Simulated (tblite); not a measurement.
**CH7FOSi2 (SMILES F[SiH2]CO[SiH3]): IPEA1-xTB**

Aim: the energy change on altering one bond length of CH7FOSi2 at IPEA1-xTB, from 2 runs. 

Program for the calculation: tblite 0.8.0.

5 further runs of the same task are left out: 5 set aside as unsound or not needed.

## Step 1: The system as given

CH7FOSi2 has 12 atoms, charge 0, and is taken as a singlet. SMILES: `F[SiH2]CO[SiH3]`. The shape is that of a GFN2-xTB optimisation. This is one conformer, not always the lowest.

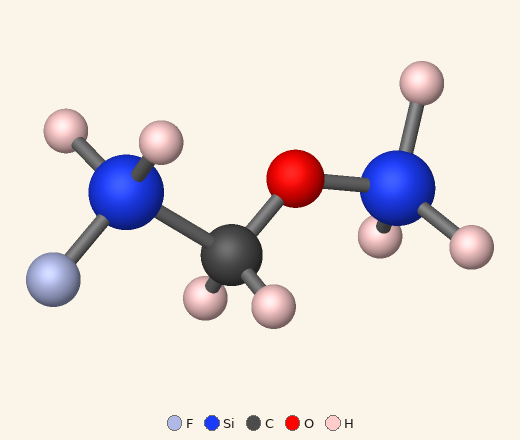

The structure, seen from a chosen angle (fluorine light blue, silicon blue, carbon dark grey, oxygen red, hydrogen pink).

## Step 2: The charge distribution at IPEA1-xTB

Contents of input.xyz:

```xyz
12

F     -2.057880     2.127150     1.487080
Si    -0.551120     1.700700     1.087890
C     -0.683770     0.077700     0.108210
O      0.633710    -0.295890    -0.241120
Si     1.132750    -1.592970    -1.074440
H      0.146760     1.514640     2.350070
H     -0.045350     2.788000     0.265700
H     -1.284830     0.187770    -0.801450
H     -1.147590    -0.725350     0.692260
H      0.556170    -1.611720    -2.423200
H      2.561440    -1.332910    -1.047340
H      0.739690    -2.837120    -0.403670
```

Contents of xtb_job.py:

```python
import json
import numpy as np
from tblite.interface import Calculator
from tblite.interface import symbols_to_numbers

symbols = list(map(str, np.loadtxt("input.xyz", skiprows=2, usecols=0, dtype=str, ndmin=1)))
numbers = np.array(symbols_to_numbers(symbols))
positions = np.loadtxt("input.xyz", skiprows=2, usecols=(1, 2, 3), ndmin=2) / 0.529177210903

calc = Calculator("IPEA1-xTB", numbers, positions, charge=0, uhf=0)
calc.add("bond-orders")
calc.add("molecular-multipoles")
wfn = calc.singlepoint()

thr = 0.3
print(f"E(total): {wfn.get('energy'):.8f} Eh")
eps = np.atleast_2d(wfn.get("orbital-energies")) * 27.211386
occ = np.atleast_2d(wfn.get("orbital-occupations"))
filled = occ.sum(axis=0) if eps.shape[0] == 1 else occ[0]
homo = np.nonzero(filled > 0.5)[0].max()
print("  MO   occupation   energy/eV")
for i in range(max(0, homo - 4), min(eps.shape[1], homo + 5)):
    print(f"{i + 1:4d} {filled[i]:10.4f} {eps[0, i]:12.4f}")
mu = wfn.get("dipole") * 2.541746
print(f"dipole: {np.linalg.norm(mu):.4f} D, components " + " ".join(f"{c:.4f}" for c in mu))
q = wfn.get("charges")
print("atom     charge    atomic energy/Eh")
for i, (s, e) in enumerate(zip(symbols, wfn.get("energies"))):
    print(f"{s:<2}{i + 1:<3} {q[i]:9.4f} {e:14.6f}")
bo = wfn.get("bond-orders")
bo = bo[..., 0] if bo.ndim == 3 else bo
print("Bond orders above {}:".format(thr))
for i in range(len(symbols)):
    for k in range(i):
        if bo[i, k] > thr:
            print(f"  {symbols[k]}{k + 1}-{symbols[i]}{i + 1}  {bo[i, k]:.3f}")
print("traceless quadrupole (xx xy yy xz yz zz, e bohr^2):", np.round(wfn.get("quadrupole"), 4))
out = {k: np.asarray(wfn.get(k)).tolist() for k in ("energy", "gradient", "charges", "dipole", "orbital-energies", "orbital-occupations", "bond-orders", "energies", "quadrupole")}
out.update(symbols=symbols, positions=(positions * 0.529177210903).tolist())
json.dump(out, open("results.json", "w"))
```

Launch:

```
python xtb_job.py
```

Output:

```text
------------------------------------------------------------
  cycle        total energy    energy error   density error
------------------------------------------------------------
      1     -20.34982918642  -2.0503506E+01   4.4246507E-01
      2     -20.45684361887  -1.0701443E-01   2.5977707E-01
      3     -20.43044155573   2.6402063E-02   1.0974909E-01
      4     -20.47287939608  -4.2437840E-02   1.6245081E-02
      5     -20.47475783230  -1.8784362E-03   4.1328182E-03
      6     -20.47477178828  -1.3955978E-05   1.8104188E-03
      7     -20.47478952985  -1.7741564E-05   6.1242507E-04
      8     -20.47479097681  -1.4469597E-06   1.5480204E-04
      9     -20.47479101719  -4.0387707E-08   7.7199082E-05
     10     -20.47479104362  -2.6428115E-08   2.7585417E-05
     11     -20.47479104780  -4.1752592E-09   9.5976011E-06
------------------------------------------------------------

 total:                                   0.008 sec
E(total): -20.47479105 Eh
  MO   occupation   energy/eV
  12     2.0000     -13.4831
  13     2.0000     -13.0476
  14     2.0000     -12.7736
  15     2.0000     -12.5383
  16     2.0000     -11.7648
  17     0.0000      -6.5536
  18     0.0000      -5.4646
  19     0.0000      -5.0568
  20     0.0000      -4.4895
dipole: 0.7200 D, components -0.4064 -0.5230 -0.2826
atom     charge    atomic energy/Eh
F 1     -0.1702      -5.339468
Si2      0.2949      -2.146330
C 3      0.0164      -2.424434
O 4     -0.2284      -4.642425
Si5      0.2079      -2.150910
H 6     -0.0373      -0.539320
H 7     -0.0373      -0.539333
H 8      0.0560      -0.536775
H 9      0.0560      -0.536768
H 10    -0.0559      -0.540062
H 11    -0.0464      -0.538912
H 12    -0.0559      -0.540052
Bond orders above 0.3:
  F1-Si2  1.278
  Si2-C3  1.037
  C3-O4  0.890
  O4-Si5  1.505
  Si2-H6  0.979
  Si2-H7  0.979
  C3-H8  0.958
  C3-H9  0.958
  Si5-H10  0.964
  Si5-H11  0.947
  Si5-H12  0.964
traceless quadrupole (xx xy yy xz yz zz, e bohr^2): [-1.9045 13.4011  0.0477  9.742  -8.1828  1.8567]
```

Run time: 0.18 s. Hardware: 1 thread of Arm Neoverse V1, shared host.

Atomic charges (e):

| atom | Mulliken |
| --- | --- |
| F1 | -0.170 |
| Si2 | +0.295 |
| C3 | +0.016 |
| O4 | -0.228 |
| Si5 | +0.208 |
| H6 | -0.037 |
| H7 | -0.037 |
| H8 | +0.056 |
| H9 | +0.056 |
| H10 | -0.056 |
| H11 | -0.046 |
| H12 | -0.056 |

## Step 3: The distorted shape

Contents of geom.xyz:

```xyz
12

F     -2.057880     2.127150     1.487080
Si    -0.551120     1.700700     1.087890
C     -0.683770     0.077700     0.108210
O      0.633710    -0.295890    -0.241120
Si     1.332477    -2.112091    -1.407954
H      0.146760     1.514640     2.350070
H     -0.045350     2.788000     0.265700
H     -1.284830     0.187770    -0.801450
H     -1.147590    -0.725350     0.692260
H      0.755897    -2.130841    -2.756714
H      2.761167    -1.852031    -1.380854
H      0.939417    -3.356241    -0.737184
```

Contents of calc.py:

```python
import json
import numpy as np
from tblite.interface import Calculator
from tblite.interface import symbols_to_numbers

symbols = list(map(str, np.loadtxt("geom.xyz", skiprows=2, usecols=0, dtype=str, ndmin=1)))
numbers = np.array(symbols_to_numbers(symbols))
positions = np.loadtxt("geom.xyz", skiprows=2, usecols=(1, 2, 3), ndmin=2) / 0.529177210903

tb = Calculator("IPEA1-xTB", numbers, positions, charge=0, uhf=0)
tb.add("bond-orders")
tb.add("molecular-multipoles")
result = tb.singlepoint()

thr = 0.2
print(f"Total energy: {result.get('energy') * 2625.4996:.8f} kJ/mol")
eps = np.atleast_2d(result.get("orbital-energies")) * 27.211386
occ = np.atleast_2d(result.get("orbital-occupations"))
filled = occ.sum(axis=0) if eps.shape[0] == 1 else occ[0]
homo = np.nonzero(filled > 0.5)[0].max()
print("  MO   occupation   energy/eV")
for i in range(max(0, homo - 4), min(eps.shape[1], homo + 5)):
    print(f"{i + 1:4d} {filled[i]:10.4f} {eps[0, i]:12.4f}")
mu = result.get("dipole") * 2.541746
print(f"dipole: {np.linalg.norm(mu):.4f} D, components " + " ".join(f"{c:.4f}" for c in mu))
q = result.get("charges")
print("atom     charge    atomic energy/Eh")
for i, (s, e) in enumerate(zip(symbols, result.get("energies"))):
    print(f"{s:<2}{i + 1:<3} {q[i]:9.4f} {e:14.6f}")
bo = result.get("bond-orders")
bo = bo[..., 0] if bo.ndim == 3 else bo
print("Bond orders above {}:".format(thr))
for i in range(len(symbols)):
    for k in range(i):
        if bo[i, k] > thr:
            print(f"  {symbols[k]}{k + 1}-{symbols[i]}{i + 1}  {bo[i, k]:.3f}")
print("traceless quadrupole (xx xy yy xz yz zz, e bohr^2):", np.round(result.get("quadrupole"), 4))
out = {k: np.asarray(result.get(k)).tolist() for k in ("energy", "gradient", "charges", "dipole", "orbital-energies", "orbital-occupations", "bond-orders", "energies", "quadrupole")}
out.update(symbols=symbols, positions=(positions * 0.529177210903).tolist())
json.dump(out, open("results.json", "w"))
```

Launch:

```
python calc.py
```

Output:

```text
------------------------------------------------------------
  cycle        total energy    energy error   density error
------------------------------------------------------------
      1     -20.09569047908  -2.0231811E+01   4.5127530E-01
      2     -20.30374098300  -2.0805050E-01   2.5011977E-01
      3     -20.28863517669   1.5105806E-02   1.5790518E-01
      4     -20.35663613069  -6.8000954E-02   1.8959532E-02
      5     -20.35933464650  -2.6985158E-03   5.7368606E-03
      6     -20.35938015970  -4.5513198E-05   3.0528147E-03
      7     -20.35942044688  -4.0287180E-05   7.8789082E-04
      8     -20.35942219912  -1.7522435E-06   1.8611160E-04
      9     -20.35942214107   5.8050308E-08   1.8108591E-04
     10     -20.35942231974  -1.7866301E-07   5.6932794E-05
     11     -20.35942233597  -1.6236420E-08   4.2637874E-06
------------------------------------------------------------

 total:                                   0.009 sec
Total energy: -53453.65519933 kJ/mol
  MO   occupation   energy/eV
  12     2.0000     -13.4362
  13     2.0000     -13.3483
  14     2.0000     -12.7860
  15     2.0000     -11.8066
  16     2.0000     -11.0711
  17     0.0000      -7.8516
  18     0.0000      -5.5303
  19     0.0000      -5.4874
  20     0.0000      -5.2299
dipole: 3.8910 D, components 0.8842 -3.2016 -2.0269
atom     charge    atomic energy/Eh
F 1     -0.1760      -5.341598
Si2      0.2827      -2.156670
C 3      0.0111      -2.446134
O 4     -0.3343      -4.652555
Si5      0.2959      -1.991908
H 6     -0.0433      -0.542646
H 7     -0.0433      -0.542662
H 8      0.0404      -0.541966
H 9      0.0404      -0.541940
H 10    -0.0266      -0.533415
H 11    -0.0205      -0.534523
H 12    -0.0266      -0.533405
Bond orders above 0.2:
  F1-Si2  1.269
  Si2-C3  1.024
  C3-O4  0.947
  O4-Si5  1.000
  Si2-H6  0.982
  Si2-H7  0.982
  C3-H8  0.955
  C3-H9  0.955
  Si5-H10  0.970
  Si5-H11  0.966
  Si5-H12  0.970
traceless quadrupole (xx xy yy xz yz zz, e bohr^2): [-3.8905  3.6201  3.1828  3.2584  2.1432  0.7076]
```

Wall time 0.2 s (1 thread of Arm Neoverse V1, shared host).

Atomic charges (e):

| atom | Mulliken |
| --- | --- |
| F1 | -0.176 |
| Si2 | +0.283 |
| C3 | +0.011 |
| O4 | -0.334 |
| Si5 | +0.296 |
| H6 | -0.043 |
| H7 | -0.043 |
| H8 | +0.040 |
| H9 | +0.040 |
| H10 | -0.027 |
| H11 | -0.020 |
| H12 | -0.027 |

## Step 4: What came out

Level: IPEA1-xTB.

```
                                                          quantity         value
                                         first shape: total energy  -20.47479 Eh
                                        first shape: dipole moment        0.72 D
                                          first shape: HOMO energy     -11.76 eV
                                          first shape: LUMO energy      -6.55 eV
                                        first shape: HOMO–LUMO gap       5.21 eV
                             first shape: largest force on an atom    1.962 eV/Å
                                     distorted shape: total energy  -20.35942 Eh
                                    distorted shape: dipole moment        3.89 D
                                      distorted shape: HOMO energy     -11.07 eV
                                      distorted shape: LUMO energy      -7.85 eV
                                    distorted shape: HOMO–LUMO gap       3.22 eV
                         distorted shape: largest force on an atom    5.968 eV/Å
energy change with the O4–Si5 bond stretched from 1.620 to 2.269 Å      3.139 eV
```

With the O4–Si5 bond stretched from 1.620 to 2.269 Å the energy rises by 3.14 eV (303 kJ/mol). The first shape isn't relaxed at this level, so the change isn't measured from a minimum. The largest force (first shape) is 1.96 eV/Å: the shape isn't a stationary point for this species at this level. Mulliken charges (distorted shape) run from -0.33 on O4 to +0.30 on Si5.
